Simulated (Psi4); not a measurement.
**Run report: CH6Si (charge +1), single-point calculation**

System: CH6Si, charge +1, multiplicity 2.
Method: wB97X-V/def2-TZVP, UKS (Psi4 1.11).

The geometry is that of the parent species in another charge or spin state. The geometry comes from this level: PBE0-D4/def2-TZVP.

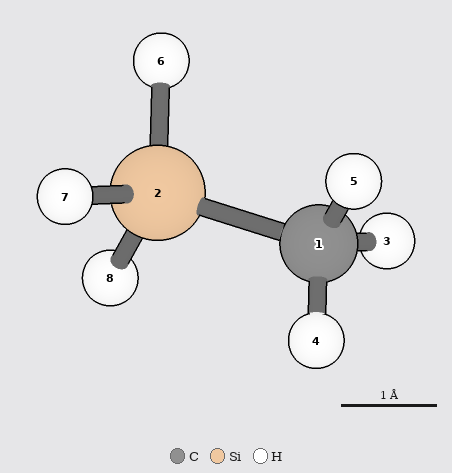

Fig. 1: The structure as given in the input (ball-and-stick view, seen at a tilt; atoms are numbered from 1 in the order of the input). Bond lengths as drawn: C–H 1.09 Å, C–Si 1.87 Å and H–Si 1.49 Å.

Key numbers:

| quantity | value |
| --- | --- |
| outcome | converged |
| total energy | −330.726696 hartree |
| basis functions | 104 |
| ⟨S²⟩ | 0.764 |
| hardware | 1 thread of AMD EPYC (Zen 3), 176 GiB of memory available, shared host |
| wall time | 10 min |
| peak memory | 1.2 GiB |

Input file (input.inp):
```
memory 2.2 GB

molecule system {
  1 2
  C     -0.181500     0.239740    -0.940300
  Si     0.162420    -0.214550     0.841500
  H     -1.240470     0.112510    -1.175580
  H      0.395470    -0.391420    -1.619800
  H      0.086600     1.280720    -1.133860
  H     -0.624960     0.646220     1.765390
  H      1.605560    -0.040010     1.159870
  H     -0.203110    -1.633210     1.102780
  units angstrom
  symmetry c1
  no_reorient
  no_com
}

set basis def2-TZVP
set reference uks
set puream true
set e_convergence 1e-09
set d_convergence 1e-08
set scf_type pk
set dft_radial_points 99
set dft_spherical_points 590
set maxiter 100

energy_value, wavefunction = energy("wb97x-v", return_wfn=True)
print_variables()
```

Command:
```bash
psi4 input.inp input.out -n 1
```

The program's output:
```
Psi4 1.11 release

   => Loading Basis Set <=

    Name: DEF2-TZVP
    Role: ORBITAL
    Keyword: BASIS

         ---------------------------------------------------------
                                   SCF
                              UKS Reference
                        1 Threads,   2098 MiB Core
         ---------------------------------------------------------

  ==> Geometry <==

    Molecular point group: c1
    Full point group: C1

    Geometry (in Angstrom), charge = 1, multiplicity = 2:

       Center              X                  Y                   Z               Mass
    ------------   -----------------  -----------------  -----------------  -----------------
         C           -0.181500000000     0.239740000000    -0.940300000000    12.000000000000
         SI           0.162420000000    -0.214550000000     0.841500000000    27.976926534650
         H           -1.240470000000     0.112510000000    -1.175580000000     1.007825032230
         H            0.395470000000    -0.391420000000    -1.619800000000     1.007825032230
         H            0.086600000000     1.280720000000    -1.133860000000     1.007825032230
         H           -0.624960000000     0.646220000000     1.765390000000     1.007825032230
         H            1.605560000000    -0.040010000000     1.159870000000     1.007825032230
         H           -0.203110000000    -1.633210000000     1.102780000000     1.007825032230

  Running in c1 symmetry.

  Rotational constants: A =      1.87092  B =      0.33876  C =      0.33876 [cm^-1]
  Rotational constants: A =  56088.73715  B =  10155.89380  C =  10155.88834 [MHz]
  Nuclear repulsion =   62.848655984179004

  Charge       = 1
  Multiplicity = 2
  Electrons    = 25
  Nalpha       = 13
  Nbeta        = 12

  ==> Algorithm <==

  SCF Algorithm Type is PK.
  DIIS enabled.
  MOM disabled.
  Fractional occupation disabled.
  Guess Type is SAD.
  Energy threshold   = 1.00e-09
  Density threshold  = 1.00e-08
  Integral threshold = 1.00e-12

  ==> Primary Basis <==

  Basis Set: DEF2-TZVP
    Blend: DEF2-TZVP
    Number of shells: 48
    Number of basis functions: 104
    Number of Cartesian functions: 114
    Spherical Harmonics?: true
    Max angular momentum: 3

  ==> DFT Potential <==

   => LibXC <=

    Version 7.1.2

   => Composite Functional: WB97X-V <=

    wB97X-V Hyb-GGA Exchange-Correlation Functional

    Deriv               =              1
    GGA                 =           TRUE
    Meta                =          FALSE

    Exchange Hybrid     =           TRUE
    MP2 Hybrid          =          FALSE

   => Exchange-Correlation Functionals <=

    1.0000   wB97X-V range-separated functional

   => Exact (HF) Exchange <=

    0.8330            HF,LR [omega = 0.3000]
    0.1670               HF

   => LibXC Density Thresholds  <==

    XC_HYB_GGA_XC_WB97X_V:  1.00E-14

   => VV10 Non-Local Parameters <=

    VV10 B              =     6.0000E+00
    VV10 C              =     1.0000E-02

   => Molecular Quadrature <=

    Radial Scheme          =       TREUTLER
    Pruning Scheme         =           NONE
    Nuclear Scheme         =       TREUTLER

    Blocking Scheme        =         OCTREE
    BS radius alpha        =              1
    Pruning alpha          =              1
    Radial Points          =             99
    Spherical Points       =            590
    Total Points           =         445455
    Total Blocks           =           3230
    Max Points             =            256
    Max Functions          =            104
    Weights Tolerance      =       1.00E-15

  ==> Integral Setup <==

  Using in-core PK algorithm.
   Calculation information:
      Number of atoms:                   8
      Number of AO shells:              48
      Number of primitives:             83
      Number of atomic orbitals:       114
      Number of basis functions:       104

      Integral cutoff                 1.00e-12
      Number of threads:                 1

  Performing in-core PK
  Using 44725590 doubles for integral storage.
  We computed 670769 shell quartets total.
  Whereas there are 692076 unique shell quartets.

  Computing range-separated integrals for PK
  We computed 670769 wK shell quartets total.
  Whereas there are 692076 wK unique shell quartets.

  ==> DiskJK: Disk-Based J/K Matrices <==

    J tasked:                  Yes
    K tasked:                  Yes
    wK tasked:                 Yes
    Omega:               3.000E-01
    Memory [MiB]:              892
    Schwarz Cutoff:          1E-12

  Cached 50.0% of DFT collocation blocks in 0.575 [GiB].

  Minimum eigenvalue in the overlap matrix is 1.2592519034E-03.
  Reciprocal condition number of the overlap matrix is 1.8030986998E-04.
    Using symmetric orthogonalization.

  ==> Pre-Iterations <==

  SCF Guess: Superposition of Atomic Densities via on-the-fly atomic UHF (no occupation information).

   -------------------------
    Irrep   Nso     Nmo
   -------------------------
     A        104     104
   -------------------------
    Total     104     104
   -------------------------

  ==> Iterations <==

                        Total Energy        Delta E     RMS |[F,P]|

   @UKS iter SAD:  -330.56145866898311   -3.30561e+02   0.00000e+00
   @UKS iter   1:  -330.59687638031073   -3.54177e-02   4.87608e-03 ADIIS/DIIS
   @UKS iter   2:  -330.64148797888021   -4.46116e-02   3.68640e-03 ADIIS/DIIS
   @UKS iter   3:  -330.72343340257896   -8.19454e-02   5.82014e-04 ADIIS/DIIS
   @UKS iter   4:  -330.72581682818577   -2.38343e-03   1.58465e-04 ADIIS/DIIS
   @UKS iter   5:  -330.72632746160809   -5.10633e-04   7.23255e-05 DIIS
   @UKS iter   6:  -330.72658201680667   -2.54555e-04   4.22331e-05 DIIS
   @UKS iter   7:  -330.72670322384380   -1.21207e-04   1.76890e-05 DIIS
   @UKS iter   8:  -330.72673379952926   -3.05757e-05   1.07094e-05 DIIS
   @UKS iter   9:  -330.72674728898374   -1.34895e-05   1.05917e-05 DIIS
   @UKS iter  10:  -330.72674395300373    3.33598e-06   1.02974e-05 DIIS
   @UKS iter  11:  -330.72670127339745    4.26796e-05   4.44107e-06 DIIS
   @UKS iter  12:  -330.72669762776093    3.64564e-06   1.32526e-06 DIIS
   @UKS iter  13:  -330.72669751621322    1.11548e-07   6.59837e-07 DIIS
   @UKS iter  14:  -330.72669754018511   -2.39719e-08   5.83486e-07 DIIS
   @UKS iter  15:  -330.72669756505741   -2.48723e-08   5.75463e-07 DIIS
   @UKS iter  16:  -330.72669758040041   -1.53430e-08   5.76435e-07 DIIS
   @UKS iter  17:  -330.72669753500941    4.53910e-08   5.70563e-07 DIIS
   @UKS iter  18:  -330.72669703129799    5.03711e-07   5.00706e-07 DIIS
   @UKS iter  19:  -330.72669578399751    1.24730e-06   7.79149e-07 DIIS
   @UKS iter  20:  -330.72669580428345   -2.02859e-08   7.65526e-07 DIIS
   @UKS iter  21:  -330.72669573892438    6.53591e-08   7.57006e-07 DIIS
   @UKS iter  22:  -330.72669575118380   -1.22594e-08   7.56018e-07 DIIS
   @UKS iter  23:  -330.72669571957471    3.16091e-08   6.92807e-07 DIIS
   @UKS iter  24:  -330.72669573245997   -1.28853e-08   5.53112e-07 DIIS
   @UKS iter  25:  -330.72669558003901    1.52421e-07   4.53258e-07 DIIS
   @UKS iter  26:  -330.72669557768074    2.35826e-09   1.05317e-07 DIIS
   @UKS iter  27:  -330.72669557783911   -1.58366e-10   4.87873e-08 DIIS
   @UKS iter  28:  -330.72669557780085    3.82556e-11   1.76447e-08 DIIS
   @UKS iter  29:  -330.72669557779960    1.25056e-12   3.63976e-09 DIIS
  Energy and wave function converged.

  ==> Post-Iterations <==

   Electrons on quadrature grid:
      Nalpha   =   13.0000001687 ; deviation = 1.687e-07
      Nbeta    =   12.0000001419 ; deviation = 1.419e-07
      Ntotal   =   25.0000003106 ; deviation = 3.106e-07

   @Spin Contamination Metric:   1.412544271E-02
   @S^2 Expected:                7.500000000E-01
   @S^2 Observed:                7.641254427E-01
   @S   Expected:                5.000000000E-01
   @S   Observed:                5.000000000E-01

    Orbital Energies [Eh]
    ---------------------

    Alpha Occupied:

       1A    -66.406926     2A    -10.475753     3A     -5.659638
       4A     -4.015365     5A     -4.007164     6A     -4.005276
       7A     -1.058050     8A     -0.932767     9A     -0.793294
      10A     -0.740622    11A     -0.723490    12A     -0.694462
      13A     -0.658943

    Alpha Virtual:

      14A     -0.118505    15A     -0.102274    16A     -0.098043
      17A     -0.067044    18A     -0.015844    19A     -0.013884
      20A     -0.006543    21A      0.037062    22A      0.055561
      23A      0.077617    24A      0.085226    25A      0.090468
      26A      0.124584    27A      0.168933    28A      0.175342
      29A      0.193091    30A      0.199823    31A      0.212774
      32A      0.308998    33A      0.315093    34A      0.362116
      35A      0.367078    36A      0.418934    37A      0.428640
      38A      0.447811    39A      0.503001    40A      0.613959
      41A      0.623843    42A      0.718841    43A      0.767027
      44A      0.781643    45A      0.797617    46A      0.858861
      47A      0.865661    48A      0.885088    49A      0.892534
      50A      0.945293    51A      0.949754    52A      0.967192
      53A      1.018070    54A      1.149246    55A      1.185057
      56A      1.198628    57A      1.232243    58A      1.238770
      59A      1.393176    60A      1.435082    61A      1.439083
      62A      1.471043    63A      1.478302    64A      1.666038
      65A      1.700203    66A      1.715101    67A      1.725468
      68A      1.756928    69A      1.794406    70A      1.844944
      71A      1.872413    72A      1.881942    73A      1.937505
      74A      2.092790    75A      2.158596    76A      2.212254
      77A      2.243112    78A      2.253673    79A      2.299847
      80A      2.359226    81A      2.365097    82A      2.449451
      83A      2.469283    84A      2.484441    85A      2.625594
      86A      2.696840    87A      2.771561    88A      3.001354
      89A      3.002260    90A      3.168418    91A      3.215199
      92A      3.220523    93A      3.221654    94A      3.442749
      95A      3.458527    96A      3.461961    97A      4.125777
      98A      4.131113    99A      4.266948   100A      6.000022
     101A      6.014602   102A      6.278677   103A     10.896514
     104A     22.038555

    Beta Occupied:

       1A    -66.406111     2A    -10.475140     3A     -5.658752
       4A     -4.010840     5A     -4.007213     6A     -4.004736
       7A     -1.050545     8A     -0.880798     9A     -0.734284
      10A     -0.720617    11A     -0.669012    12A     -0.657291

    Beta Virtual:

      13A     -0.453791    14A     -0.113394    15A     -0.090315
      16A     -0.080551    17A     -0.059110    18A     -0.009781
      19A     -0.008606    20A     -0.005841    21A      0.050473
      22A      0.057395    23A      0.086527    24A      0.087774
      25A      0.093167    26A      0.130443    27A      0.173651
      28A      0.176350    29A      0.207044    30A      0.208628
      31A      0.220632    32A      0.311580    33A      0.317004
      34A      0.367424    35A      0.368915    36A      0.434623
      37A      0.441934    38A      0.451899    39A      0.506307
      40A      0.623621    41A      0.627097    42A      0.740554
      43A      0.770259    44A      0.794186    45A      0.800627
      46A      0.870200    47A      0.872834    48A      0.891959
      49A      0.896613    50A      0.957848    51A      0.960566
      52A      0.971592    53A      1.024243    54A      1.152290
      55A      1.193934    56A      1.199623    57A      1.239093
      58A      1.242916    59A      1.394701    60A      1.439607
      61A      1.445584    62A      1.478201    63A      1.480829
      64A      1.706305    65A      1.729312    66A      1.737907
      67A      1.756776    68A      1.770844    69A      1.797513
      70A      1.866616    71A      1.881878    72A      1.888733
      73A      1.941939    74A      2.122124    75A      2.209267
      76A      2.229646    77A      2.253725    78A      2.261873
      79A      2.308947    80A      2.365863    81A      2.368800
      82A      2.478655    83A      2.481324    84A      2.496633
      85A      2.673059    86A      2.706293    87A      2.774775
      88A      3.004471    89A      3.005174    90A      3.171036
      91A      3.219178    92A      3.222277    93A      3.223356
      94A      3.444388    95A      3.462231    96A      3.463724
      97A      4.131567    98A      4.134269    99A      4.270524
     100A      6.007440   101A      6.015348   102A      6.279900
     103A     10.899020   104A     22.039405

    Final Occupation by Irrep:
              A
    DOCC [    12 ]
    SOCC [     1 ]
    NA   [    13 ]
    NB   [    12 ]

  @UKS Final Energy:  -330.72669557779960

   => Energetics <=

    Nuclear Repulsion Energy =             62.8486559841790040
    One-Electron Energy =                -573.9495861997816064
    Two-Electron Energy =                 200.7254763908255768
    DFT Exchange-Correlation Energy =     -20.4543257102739062
    Empirical Dispersion Energy =           0.0000000000000000
    VV10 Nonlocal Energy =                  0.1030839572513155
    Total Energy =                       -330.7266955777996031

  UHF NO Occupations:
  HONO-2 :   11  A 1.9992314
  HONO-1 :   12  A 1.9937904
  HONO-0 :   13  A 1.0000000
  LUNO+0 :   14  A 0.0062096
  LUNO+1 :   15  A 0.0007686
  LUNO+2 :   16  A 0.0000538
  LUNO+3 :   17  A 0.0000336

Computation Completed

Properties will be evaluated at   0.000000,   0.000000,   0.000000 [a0]

Properties computed using the SCF density matrix

 Multipole Moments:

 ------------------------------------------------------------------------------------
     Multipole            Electronic (a.u.)      Nuclear  (a.u.)        Total (a.u.)
 ------------------------------------------------------------------------------------

 L = 1.  Multiply by 2.5417464519 to convert [e a0] to [Debye]
 Dipole X            :         -1.9285831            2.2751736            0.3465905
 Dipole Y            :          3.1334716           -3.0055149            0.1279567
 Dipole Z            :        -10.6565498           11.7881116            1.1315617
 Magnitude           :                                                    1.1903486

 ------------------------------------------------------------------------------------

	total time  =        617 seconds =      10.28 minutes

  Variable Map:
  ----------------------------------------------------------------------------
  "CURRENT ENERGY"              =>    -330.726695577800
  "CURRENT REFERENCE ENERGY"    =>    -330.726695577800
  "DD SOLVATION ENERGY"         =>       0.000000000000
  "DFT FUNCTIONAL TOTAL ENERGY" =>    -330.726695577800
  "DFT TOTAL ENERGY"            =>    -330.726695577800
  "DFT VV10 ENERGY"             =>       0.103083957251
  "DFT XC ENERGY"               =>     -20.454325710274
  "GRID ELECTRONS ALPHA"        =>      13.000000168738
  "GRID ELECTRONS BETA"         =>      12.000000141857
  "GRID ELECTRONS TOTAL"        =>      25.000000310595
  "NUCLEAR REPULSION ENERGY"    =>      62.848655984179
  "ONE-ELECTRON ENERGY"         =>    -573.949586199782
  "PCM POLARIZATION ENERGY"     =>       0.000000000000
  "PE ENERGY"                   =>       0.000000000000
  "SCF ITERATION ENERGY"        =>    -330.726695577800
  "SCF ITERATIONS"              =>      29.000000000000
  "SCF TOTAL ENERGY"            =>    -330.726695577800
  "TWO-ELECTRON ENERGY"         =>     200.725476390826
  "XC GRID RADIAL POINTS"       =>      99.000000000000
  "XC GRID SPHERICAL POINTS"    =>     590.000000000000
  "XC GRID TOTAL POINTS"        =>  445455.000000000000

  Array Variable Map:
  ----------------------------------------------------------------------------
  "CURRENT DIPOLE"              =>       0.346590490843 ... 1.131561730368 1 by 3
  "SCF DIPOLE"                  =>       0.346590490843 ... 1.131561730368 1 by 3
  "SCF TOTAL ENERGIES"          =>    -330.561458668983 ... -330.726695577800 1 by 30

    Psi4 run time: 0:10:17.39
```
